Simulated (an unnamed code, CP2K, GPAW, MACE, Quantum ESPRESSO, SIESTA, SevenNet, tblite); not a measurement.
# tblite on H-capped AlAs nanowire along [111] (40 atoms): settings against a plane-wave reference

How do the settings of tblite change the result for H-capped AlAs nanowire along [111] (40 atoms)? A plane-wave run serves as the yardstick.

Main program and level: tblite 0.8.0; the method is named at each step.

### 1. Starting point

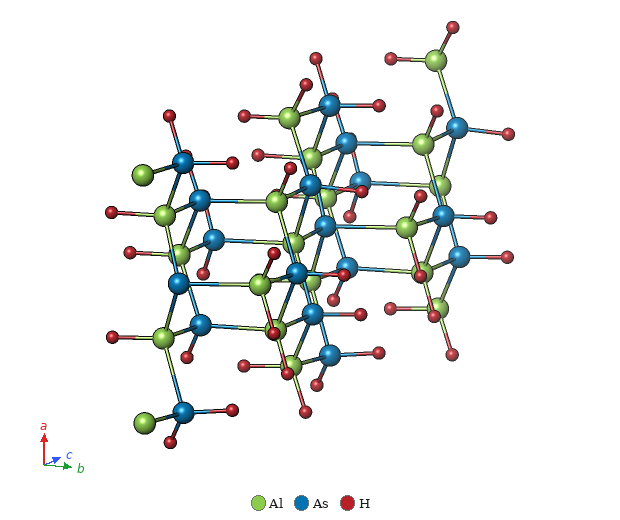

Start, viewed at a slant to the c axis; aluminium green, arsenic blue, hydrogen red. 1×1×2 cells are drawn. Some periodic images of atoms are drawn too.

The cell holds 40 atoms: 9 Al, 9 As and 22 H. Cell: a = 19.586 Å, b = 16.545 Å, c = 9.805 Å, α = 90.0°, β = 90.0°, γ = 90.0°. It derives from AlAs (zinc-blende). Diamond section of size parameter 4.53 Å cut from zinc-blende AlAs (a = 5.661 Å) along [111], 1 period, broken bonds capped with H, 9 Å of vacuum. Then every atom was moved at random, 0.05 Å r.m.s. a Cartesian component (hydrogen 0.6 of that). Regions: wire, 18 atoms (9 Al and 9 As); hydrogen, 22 atoms (22 H). Vacuum lies along a and b. The structure's axis is c.

The yardstick, on the same geometry:

| Property | Result |
| --- | --- |
| method | Kohn-Sham DFT, PBE, SSSP efficiency 1.3.0 pseudopotentials, plane waves (Quantum ESPRESSO 7.5); sssp-pbe-1.3.0-efficiency, cutoffs 45/360 Ry, Γ point |
| r.m.s. force component | 0.7962 eV/Å |
| longest force | 3.657 eV/Å |
| gap (highest filled to lowest empty level) | 3.295 eV |
| time | 2.2 min on 4 MPI ranks of Arm Neoverse V2, shared host |
| CPU time | 8.8 min |

### 2. IPEA1-xTB

Method: IPEA1-xTB tight binding, diagonalisation.

Input file run.py:

```python
import numpy as np
from ase.io import read
from tblite.ase import TBLite

atoms = read("structure.xyz")
atoms.calc = TBLite(method="IPEA1-xTB", electronic_temperature=580, accuracy=1.0, max_iterations=250, mixer_damping=0.1, verbosity=1)
energy = atoms.get_potential_energy()
forces = atoms.get_forces()
print(f"energy {energy:.6f} eV")
print("forces (eV/A)")
for i, (a, f) in enumerate(zip(atoms, forces)):
    print(f"{i:4d} {a.symbol:2s} {f[0]:10.5f} {f[1]:10.5f} {f[2]:10.5f}")
print("charges (e)")
print(np.array2string(atoms.get_charges(), precision=4, suppress_small=True, max_line_width=110, threshold=100000))
```

Input file structure.xyz:

```xyz
40
Lattice="19.58599 0.00000 0.00000 0.00000 16.54490 0.00000 0.00000 0.00000 9.80514" Properties=species:S:1:pos:R:3 pbc="T T T"
Al 7.83773 7.19256 3.24129
As 7.78073 7.16841 5.78386
Al 5.82899 8.26600 9.77180
As 5.72851 8.37106 2.36461
Al 7.71140 9.43374 6.53179
As 7.76917 9.47460 8.94258
Al 11.75590 7.19306 3.32306
As 11.79233 7.16841 5.72963
Al 9.78085 6.01705 6.51365
As 9.79691 5.94061 8.97337
Al 9.77928 8.35997 9.74984
As 9.83295 8.14903 2.47550
Al 9.87036 10.57666 3.34394
As 9.80259 10.62331 5.72277
Al 11.82543 9.45905 6.55385
As 11.90436 9.40627 8.92425
Al 13.76895 8.16325 0.03765
As 13.71568 8.28502 2.50551
H 7.81559 5.64760 2.73230
H 6.58050 6.42488 6.25793
H 5.77003 6.82179 9.32312
H 4.51418 9.02442 9.30351
H 5.83878 9.79144 2.96174
H 4.58665 7.58832 2.95527
H 6.47670 10.13905 6.00663
H 7.79072 10.87579 9.51197
H 11.82504 5.63106 2.70553
H 13.05054 6.41049 6.20881
H 9.79809 4.52139 6.03506
H 11.03220 5.28047 9.50883
H 8.54263 5.28659 9.48765
H 11.06726 11.37694 2.77378
H 8.50306 11.37545 2.76701
H 9.78457 12.01855 6.24784
H 13.06993 10.21366 6.05860
H 11.74396 10.91384 9.51285
H 13.80264 6.85091 9.29410
H 15.03519 9.06545 9.27390
H 15.06026 7.53968 2.98557
H 13.78227 9.80633 2.94860
```

The run is started by

```sh
$ OMP_NUM_THREADS=1 python run.py > output.txt
```

The program printed:

```text
------------------------------------------------------------
  cycle        total energy    energy error   density error
------------------------------------------------------------
      1     -50.43042616422  -5.0588172E+01   3.4232119E-01
      2     -50.45892254146  -2.8496377E-02   3.0442041E-01
      3     -50.45119535758   7.7271839E-03   7.8908846E-02
      4     -50.49446768695  -4.3272329E-02   2.8045573E-02
      5     -50.49525301325  -7.8532631E-04   1.9891115E-02
      6     -50.49806514462  -2.8121314E-03   2.4283609E-03
      7     -50.49812918323  -6.4038611E-05   8.3986887E-04
      8     -50.49813525755  -6.0743175E-06   3.3772260E-04
      9     -50.49813616951  -9.1195670E-07   1.1553477E-04
     10     -50.49813624366  -7.4149220E-08   6.0057759E-05
     11     -50.49813624791  -4.2549289E-09   4.2779316E-05
     12     -50.49813625068  -2.7678055E-09   1.4884589E-05
------------------------------------------------------------
energy -1374.124279 eV
forces (eV/A)
   0 Al   -0.93615   -0.70346    0.24717
   1 As    0.93957    0.26579   -0.56252
   2 Al   -0.87002    0.92595   -0.15369
   3 As    1.79558   -0.35835    0.35513
   4 Al    0.56249    0.61107   -0.00737
   5 As    0.10836   -0.56903    0.40774
   6 Al    0.59332   -1.54901    0.02612
   7 As   -0.37317    0.06530    0.43136
   8 Al    0.09915   -0.78308    0.23875
   9 As   -0.13268    1.61843   -0.76154
  10 Al    0.41635   -0.07414    0.48186
  11 As   -0.27657    2.01746   -0.30782
  12 Al   -0.84528    0.26588   -0.82375
  13 As   -0.25104   -1.52359    0.40960
  14 Al   -0.11732    0.51141   -0.29155
  15 As   -1.14526    0.54012    1.17030
  16 Al    1.06729    2.69537    0.47773
  17 As    0.57719    0.18864   -0.29359
  18 H    -0.22035    0.73302    0.24059
  19 H     0.24833    0.16555    0.00774
  20 H     0.28095   -0.09472    0.06272
  21 H     0.41211   -0.21296   -0.06223
  22 H    -0.72036   -1.38021   -0.19639
  23 H     0.41425    1.05083    0.04797
[...]
32 H     0.73708   -0.69715    0.24292
  33 H     0.02738   -0.28391   -0.10558
  34 H     0.03055   -0.08233   -0.17097
  35 H     0.17416   -1.73597   -0.62979
  36 H    -0.17107   -1.56847   -0.44256
  37 H    -0.57023   -0.63025    0.48277
  38 H    -1.52916    1.43914   -0.29882
  39 H     0.44098   -1.84803   -0.26375
charges (e)
[ 0.1362 -0.0482  0.1401 -0.0001  0.1386 -0.0479  0.1308 -0.039   0.1278 -0.0091  0.1301 -0.1014  0.1225
 -0.0634  0.1333 -0.0458  0.1436  0.0229 -0.1242  0.0513 -0.1125 -0.1576  0.0577  0.0548 -0.1068  0.0532
 -0.1326  0.0452 -0.1358  0.0597  0.0588 -0.1274 -0.1499  0.0424 -0.115   0.0405 -0.1009 -0.1672  0.0428
  0.0527]
```

Banners, paths, timers and routine set-up lines are dropped from the logs unmarked, and long logs keep their key lines alone; longer cuts are marked.

Numbers from this run, and their distance from the reference:

* r.m.s. force component: 0.7284 eV/Å
* r.m.s. difference of force components: 422.4 meV/Å
* longest difference of force vectors: 1592 meV/Å
* force difference over r.m.s. force: 53.05 %
* slope of forces against the reference's: 0.7778
* correlation of force components: 0.8501

Length of the force difference by element (eV/Å):

```csv
element,atoms,mean,most
Al,9,0.48,0.84
As,9,0.46,0.87
H,22,0.82,1.6
```

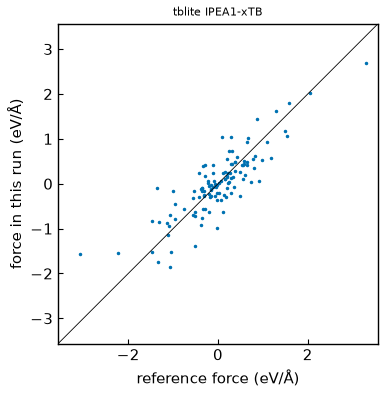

Force components against those of the reference; the line marks equality.

The surroundings of Al17, which bears the longest force, nearest first, numbered as they follow in the input and with coordinates relative to it.

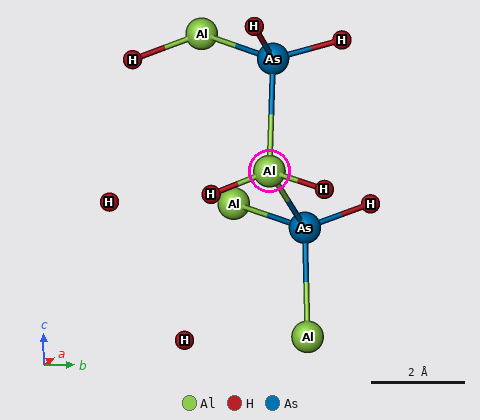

The atoms of the table, within 4.2 Å (arrows a, b, c point along x, y, z); some may hide others; the central atom is ringed.

```csv
atom,x,y,z,distance (Å),bonds,Mulliken charge (e),Fx,Fy,Fz (eV/Å)
Al17,0.00,0.00,0.00,0.00,4,0.14,1.07,2.70,0.48
H37,0.03,-1.31,-0.55,1.42,1,-0.10,-0.17,-1.57,-0.44
H38,1.27,0.90,-0.57,1.66,1,-0.17,-0.57,-0.63,0.48
As16,-1.86,1.24,-0.92,2.42,4,-0.05,-1.15,0.54,1.17
As18,-0.05,0.12,2.47,2.47,4,0.02,0.58,0.19,-0.29
H39,1.29,-0.62,2.95,3.28,1,0.04,-1.53,1.44,-0.30
H40,0.01,1.64,2.91,3.34,1,0.05,0.44,-1.85,-0.26
H36,-2.02,2.75,-0.33,3.43,1,0.04,0.17,-1.74,-0.63
Al7,-2.01,-0.97,3.29,3.97,4,0.13,0.59,-1.55,0.03
H30,-2.74,-2.88,-0.33,3.99,1,0.06,-0.98,-0.10,0.15
Al11,-3.99,0.20,-0.09,4.00,4,0.13,0.42,-0.07,0.48
Al15,-1.94,1.30,-3.29,4.03,4,0.13,-0.12,0.51,-0.29
H28,-0.72,-1.75,-3.63,4.10,1,0.05,-0.93,0.56,-0.26
H27,-1.94,-2.53,2.67,4.16,1,-0.13,0.16,1.01,0.43
```

Atoms are counted from 1 here, from 0 in the log.

Forces lie 53 % from the reference's.

### 3. GFN2-xTB

Method: GFN2-xTB tight binding, diagonalisation.

run.py: that of step 2 with these lines changed.

```diff
@@ -5,3 +5,3 @@
 atoms = read("structure.xyz")
-atoms.calc = TBLite(method="IPEA1-xTB", electronic_temperature=580, accuracy=1.0, max_iterations=250, mixer_damping=0.1, verbosity=1)
+atoms.calc = TBLite(method="GFN2-xTB", electronic_temperature=580, accuracy=1.0, max_iterations=250, mixer_damping=0.1, verbosity=1)
 energy = atoms.get_potential_energy()
```

structure.xyz is that of step 2.

The program printed:

```text
------------------------------------------------------------
  cycle        total energy    energy error   density error
------------------------------------------------------------
      1     -41.00583859142  -4.1247710E+01   4.9678274E-01
      2     -41.50200522104  -4.9616663E-01   4.0369170E-01
      3     -41.96122323933  -4.5921802E-01   2.0654207E-01
      4     -42.10744864546  -1.4622541E-01   1.7283238E-01
      5     -42.07283880992   3.4609836E-02   1.6800703E-01
      6     -42.12809906437  -5.5260254E-02   1.3490308E-01
      7     -42.01303192458   1.1506714E-01   1.5339101E-01
      8     -42.14711498213  -1.3408306E-01   7.0524849E-02
      9     -42.16997296880  -2.2857987E-02   4.2528452E-02
     10     -42.17138393225  -1.4109634E-03   3.8044536E-02
     11     -42.17082603584   5.5789641E-04   3.6771797E-02
     12     -42.17353863537  -2.7125995E-03   2.9018751E-02
[...]
32     -42.18398920203  -1.0227104E-08   7.0825391E-05
     33     -42.18398921094  -8.9132968E-09   4.5014413E-05
     34     -42.18398921071   2.3777602E-10   4.0973503E-05
     35     -42.18398921301  -2.3077149E-09   2.6546241E-05
     36     -42.18398921414  -1.1308785E-09   1.5450617E-05
------------------------------------------------------------
energy -1147.884815 eV
forces (eV/A)
   0 Al   -0.96965   -0.49310    0.21906
   1 As    0.49230   -0.03403   -0.62996
   2 Al   -0.74279    1.00955   -0.44821
   3 As    1.23657   -0.25429    0.52059
   4 Al    0.60618    0.71496   -0.06695
   5 As   -0.05007   -0.35334    0.47408
   6 Al    0.42448   -1.40900    0.14794
   7 As   -0.24801   -0.12823    0.46956
   8 Al    0.17822   -0.59804   -0.15752
   9 As   -0.07743    0.91860   -0.24208
  10 Al    0.43166    0.20994    0.61609
  11 As   -0.31074    1.55437   -0.55011
[...]
35 H    -0.00342   -1.00316   -0.35869
  36 H    -0.18448   -2.24051   -0.69183
  37 H    -0.33102   -0.38977    0.35111
  38 H    -0.83132    0.88442   -0.14047
  39 H     0.30851   -1.01348   -0.09368
charges (e)
[ 0.2839 -0.0811  0.3384 -0.0084  0.2799 -0.0812  0.2752 -0.0725  0.2729 -0.0197  0.2225 -0.1369  0.3242
 -0.0884  0.2727 -0.0646  0.3399  0.0179 -0.2071  0.0169 -0.213  -0.2275  0.0413  0.022  -0.1779  0.0275
 -0.2243  0.0067 -0.1931  0.0328  0.0269 -0.2118 -0.2538  0.0191 -0.1815 -0.0049 -0.185  -0.24    0.0068
  0.0452]
```

Against the reference:

```
r.m.s. force component                  : 0.6008 eV/Å
r.m.s. difference of force components   : 280.7 meV/Å
longest difference of force vectors     : 968.4 meV/Å
force difference over r.m.s. force      : 35.26 %
slope of forces against the reference's : 0.7225
correlation of force components         : 0.9575
```

Against the first run (53 %), the force difference from the reference is 35 % (36 SCF steps against 12).

### 4. The ladder

Differences are against the plane-wave reference, forces as r.m.s. over components; share is that over the reference's r.m.s. force, slope the least-squares factor from reference forces to these. Total energies of different programs have different zeros and aren't compared.

```csv
run,"Δ force, r.m.s. (meV/Å)",share (%),slope,cores,CPU time,memory (GiB)
reference,-,-,-,4,8.8 min,4.8
tblite IPEA1-xTB,422,53.1,0.778,1,-,-
tblite GFN2-xTB,281,35.3,0.723,1,-,-
```

CPU time is summed over cores on a shared host, where runs went side by side, so it is rough. Memory under MPI is the largest rank's times the ranks.

### 5. Outcome

| Quantity | Value |
| --- | --- |
| nearest in forces | tblite GFN2-xTB, 35 % |

**Reading.** Tight binding differs by 35 % (tblite GFN2-xTB) to 53 % (tblite IPEA1-xTB); it is another model, with fitted parameters of its own, and the xTB methods hold dispersion. IPEA1-xTB was fitted to ionisation energies and electron affinities, not to forces or charges. Of the electronic-structure runs, tblite GFN2-xTB comes nearest, at 35 %. Periodic xTB results under one method name differ between programs and library versions. Caps of real hydrogen don't mimic the fractional bonds of a polar compound, so surface states and strained caps may belong to the model. The electronic-structure runs sample only Γ, in a cell whose periodic width is 10 Å.

[Also dropped from logs without a mark: logging warnings of Python, and SIESTA's first energy breakdown and zero terms.]

[Logs are printed without paths, hosts, clocks, repeated set-up lines and the standing remarks that a program may print on its own settings, such as how far it seeks lower states.]

[Hosts, paths, dates, database ids (printed as entryN), source tags and the programs' standing remarks are cut or masked in the printed files.]
